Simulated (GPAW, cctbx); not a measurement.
# How far are the atoms of Ca2RePbO6 from free atoms?

Aim: compute the bonding part of the density of Ca2RePbO6, find which reflections carry it, and see how it biases an ordinary refinement.

The cell comes from substitution in a known structure type and wasn't matched to any measured phase. All numbers below are calculated.

## 1. Find the equilibrium geometry

The density hangs on the geometry, so cell and atoms are relaxed first, with the symmetry held. The cutoff is set higher than for the density because stress converges slowly with plane waves.

Settings: GPAW 26.7.0, PBE, 900 eV, 4×4×4 k-points, Fermi–Dirac width 0.05 eV, BFGS to 0.03 eV/Å.

```text
cell
1.0
     2.883500000    2.883500000   -4.002000000
    -2.883500000    2.883500000    4.002000000
     2.883500000   -2.883500000    4.002000000
Pb Re Ca O
1 1 2 6
Direct
0.000000000 0.000000000 0.000000000
0.000000000 0.500000000 0.500000000
0.500000000 0.250000000 0.750000000
0.500000000 0.750000000 0.250000000
0.956500000 0.719300000 0.237200000
0.482100000 0.762800000 0.719300000
0.043500000 0.280700000 0.762800000
0.517900000 0.237200000 0.280700000
0.000000000 0.746700000 0.746700000
0.000000000 0.253300000 0.253300000
```

```console
$ OMP_NUM_THREADS=1 mpirun -n 4 gpaw python run.py > gpaw.log
```

```text
BFGS:    0      -66.558100        2.167840
BFGS:    1      -66.778007        1.775386
BFGS:    2      -67.511852        1.838540
BFGS:    3      -67.709582        2.468278
...
BFGS:   19      -70.026772        0.083057
BFGS:   20      -70.027360        0.063723
BFGS:   21      -70.027598        0.022697
cell  5.9387 5.9387 5.9387  88.29 120.99 120.99
volume 145.807 A^3, largest force 0.021 eV/A, largest stress 0.07 GPa
```

After 21 steps the volume has changed by +9.5 % and the energy by -3.469 eV; the largest stress left is 0.07 GPa. It took 24 min on 4 cores of Arm Neoverse V1 (shared host), peak memory 2.1 GiB.

Relaxed structure: I4/m (no. 87), a = 5.8494 Å, b = 5.8494 Å, c = 8.5229 Å, α = 90.00°, β = 90.00°, γ = 90.00°.

| atom | mult. | x | y | z |
| --- | --- | --- | --- | --- |
| Pb1 | 2 | 0 | 0 | 0 |
| Re1 | 2 | 1/2 | 1/2 | 0 |
| Ca1 | 4 | 1/2 | 0 | 1/4 |
| O1 | 8 | 0.3806 | 0.8068 | 0 |
| O2 | 4 | 0 | 0 | 0.2746 |

## 2. Density and charge transfer

X-rays see the whole electron density, so the PAW density is rebuilt with its core regions. Subtracting spherical free atoms from the same code cancels the cores and leaves the deformation density Δρ, the part due to bonding.

Settings: PBE, 550 eV, 5×5×5 k-points, Fermi–Dirac width 0.05 eV; primitive cell of 10 atoms.

```console
$ OMP_NUM_THREADS=1 mpirun -n 4 gpaw python run.py > gpaw.log
```

```text
|iter:   1|       0s |  -78.697688 | +0.21 |       |
|iter:   2|       5s |  -75.463084 | -0.68 | -0.88 |
|iter:   3|       9s |  -68.779489 | -0.17 | -0.95 |
...
|iter:  12|      46s |  -68.815956c| -6.58 | -4.88c|
|iter:  13|      50s |  -68.815956c| -7.10 | -5.16c|
|iter:  14|      53s |  -68.815956c| -7.55c| -5.63c|
```

```text
gpts.py:43: UserWarning: Initial realspace grid (32,32,35) inconsistent with symmetries.
gpts.py:43: UserWarning: Initial realspace grid (32,32,35) inconsistent with symmetries.
gpts.py:43: UserWarning: Initial realspace grid (32,32,35) inconsistent with symmetries.
gpts.py:43: UserWarning: Initial realspace grid (32,32,35) inconsistent with symmetries.
gpts.py:70: UserWarning: Using symmetrized grid: (35,35,35).
gpts.py:70: UserWarning: Using symmetrized grid: (35,35,35).
gpts.py:70: UserWarning: Using symmetrized grid: (35,35,35).
gpts.py:70: UserWarning: Using symmetrized grid: (35,35,35).
grid (70, 70, 70)  electrons 245.000  moved by bonding 2.793 e
deformation density beyond 0.5 A of the nuclei: max 0.298, min -0.214 e/A^3
atom        x       y       z   Voronoi charge  moment
Pb1    0.0000  0.0000  0.0000      0.391       0.00
Re2    0.5000  0.5000  0.0000      0.629       0.00
Ca3    0.7500  0.2500  0.5000      0.311       0.00
Ca4    0.2500  0.7500  0.5000      0.311       0.00
O 5    0.3806  0.8068  0.0000     -0.286       0.00
O 6    0.1932  0.3806  0.0000     -0.286       0.00
O 7    0.6194  0.1932  0.0000     -0.286       0.00
O 8    0.8068  0.6194  0.0000     -0.286       0.00
O 9    0.2746  0.2746  0.5492     -0.250       0.00
O 10   0.7254  0.7254  0.4508     -0.250       0.00
mean inner potential of superposed free atoms 18.487 V
total magnetic moment 0.000 muB
```

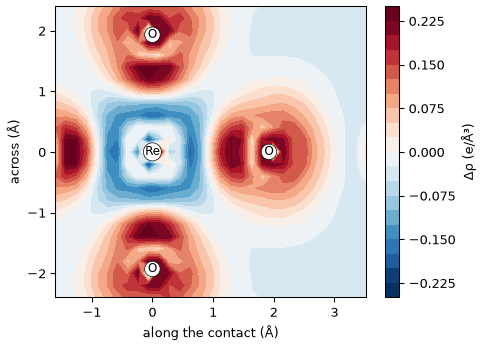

Deformation density in a plane through the shortest contact of the Re atom at the origin; red gains electrons, blue loses them.

O gains most (-0.27 e) and Re loses most (+0.63 e), in averages over each element's sites; O is the most electronegative element, but the order of the others doesn't follow electronegativity. Such charges fall far short of formal ones, since overlapping free atoms already put density on their neighbours. Along the shortest contact from the Re atom at the map's origin, Re–O at 1.92 Å, Δρ is +0.04 e/Å³ at the midpoint and highest, +0.29, 1.34 Å from Re (points within 0.5 Å of a nucleus left out): little sits at the middle, as in a polar contact, whose build-up shifts to the more electronegative atom. At the midpoints of other shortest contacts it is -0.01 (Pb–O, 2.34 Å), +0.02 (Ca–O, 2.51 Å) and -0.01 (O–O, 2.66 Å) e/Å³. Point values carry grid noise of about 0.01 e/Å³. The run needed 14 iterations, 68 s.

## 3. Structure factors

The Fourier components of Δρ, added to those of the free atoms, give the static X-ray structure factors; the Mott–Bethe relation turns them into the Fourier components V of the potential that fast electrons feel.

```text
static structure factors of the conventional cell: F in electrons, V (Mott-Bethe) in volts
   h  k  l      d  |F| table  |F| free   |F| DFT   change   |V| free  |V| DFT  change %
   0  1  1  4.8228     1.914     1.955     2.265    0.309     0.440    0.327    -25.7
   0  0  2  4.2614   254.050   253.533   254.429    0.896     3.992    3.736     -6.4
   1  1  0  4.1362   237.701   237.272   236.974   -0.298     3.330    3.410      2.4
   1  1  2  2.9680   300.329   300.464   298.227   -2.237     6.467    6.777      4.8
   0  2  0  2.9247   342.995   342.839   343.464    0.626     8.229    8.144     -1.0
   0  1  3  2.5555    13.933    13.952    14.453    0.501     0.219    0.167    -23.5
   1  2  1  2.5008    52.977    52.751    55.485    2.735     1.867    1.598    -14.4
   2  1  1  2.5008     9.157     8.974     9.802    0.828     0.754    0.672    -10.8
   0  2  2  2.4114   171.024   171.089   168.850   -2.239     0.957    1.161     21.4
   0  0  4  2.1307   365.468   364.926   367.118    2.192     8.502    8.346     -1.8
   2  2  0  2.0681   323.379   323.064   323.861    0.797     6.692    6.639     -0.8
   1  2  3  1.9244    56.208    56.176    57.696    1.520     2.026    1.938     -4.4
   2  1  3  1.9244     4.744     4.966     5.166    0.200     0.138    0.149      8.4
   0  3  1  1.9007     3.917     4.147     4.051   -0.096     0.171    0.166     -3.2
```

The largest X-ray change is +2.73 e on 121, 5.2 % of |F|. For electrons V goes as (Z − F)/g², so a change of F counts against Z − F, which is small at low angle and wherever the atoms' terms cancel: |V| of 011 moves by -25.7 % (0.44 to 0.33 V) against +15.8 % in |F|. The last three rows still change by up to 1.52 e; the table stops while the angles are still low. The tabulated Hartree–Fock atoms differ from the free DFT atoms by up to 0.54 e, so the choice of reference atom matters too.

## 4. The functional ladder

The same geometry is run with other functionals, to see whether the bonding signal is larger than the spread between approximations. Free atoms are LDA for LDA and PBE otherwise; meta-GGAs and hybrids keep PBE cores. Any other changed setting is in the row's label.

| run | ΔF 121 (e) | ΔF 022 (e) | ΔF 112 (e) | q(O) (e) | moved (e) | time |
| --- | --- | --- | --- | --- | --- | --- |
| PBE | +2.735 | -2.239 | -2.237 | -0.274 | 2.793 | 68 s |
| LDA | +2.585 | -2.125 | -2.176 | -0.268 | 2.661 | 65 s |
| r2SCAN | +2.905 | -2.303 | -2.434 | -0.298 | 3.023 | 3.2 min |
| PBE width 1.2 (unsound) | +2.328 | -2.062 | -1.699 | -0.209 | 2.517 | 4.3 min |

At the base's settings ΔF(121) spans +2.585 to +2.905 e, a spread of 12 % of the PBE value; over the three listed reflections the spread is at most 12 %, so sign and size hold across the functionals. The run marked unsound (smearing far too wide) misses ΔF(121) by 0.407 e. Times are from shared hosts.

## 5. Refining ordinary atoms against data with bonding

Routine crystallography fits spherical atoms. To see the bias, intensities are simulated from tabulated atoms plus the DFT change ΔF, so that bonding alone can misfit (9520 reflections of the full sphere, merged to the counts below, to 0.4 Å, 0.5 % proportional noise plus counting noise, assumed isotropic U as listed, Δρ smeared by the mean U) and refined with cctbx over different ranges.

```
                    range  data      R1  GooF  U Pb1 (true 0.0044)  U Re1 (true 0.0045)  U Ca1 (true 0.0074)  U O1 (true 0.0095)  largest shift (Å)  Δρ max, min (e/Å³)
                 all data  1240  0.0042  1.01               0.0044               0.0045               0.0074              0.0094             0.0012         0.73, -0.45
 low resolution, d > 0.84   138  0.0031  1.60               0.0044               0.0045               0.0074              0.0093             0.0009         0.22, -0.19
     high order, d < 0.75  1044  0.0047  0.92               0.0044               0.0045               0.0074              0.0094             0.0013         0.57, -0.39
occupancies free, d > 0.7   242  0.0029  1.18               0.0044               0.0045               0.0076              0.0109             0.0016         0.19, -0.21
```

With all data GooF is 1.01, diluted by the many high-angle data; the misfit shows at low resolution; the top residual peak lies 0.48 Å from Re and 1.44 Å from O. No U is off by more than 3 s.u. at low resolution. With Pb1 held at 1 and the scale free, the other occupancies refine to Re1 1.000(0.001), Ca1 1.002(0.002), O1 1.034(0.005) and O2 1.024(0.007), on sites that are all full: they absorb part of the misfit, and only ratios to the fixed site mean anything.

## 6. Answer

Bonding moves 2.79 e in the primitive cell of Ca2RePbO6 and changes the structure factors of the conventional cell in the table above by at most 2.73 e (121, 5.2 %), and among reflections above 2 % of the strongest by up to 9.2 % (211). The shortest bond, Re–O, has Δρ = +0.04 e/Å³ at its midpoint, low for a shared bond; with the charge transfer this is a polar contact. At the base's settings ΔF(121) spans +2.585 to +2.905 e, a spread of 12 % of the PBE value; over the three listed reflections the spread is at most 12 %, so sign and size hold across the functionals. With all data GooF is 1.01, diluted by the many high-angle data. Limits: static density, frozen cores, no spin–orbit coupling.

[Outputs are excerpts: Python notices, other lines and further rows are left out; steps that failed or that the build refused (PBEsol, TPSS) are not shown.]

[Logs are printed without paths, hosts, clocks, repeated set-up lines and the standing remarks that a program may print on its own settings, such as how far it seeks lower states.]
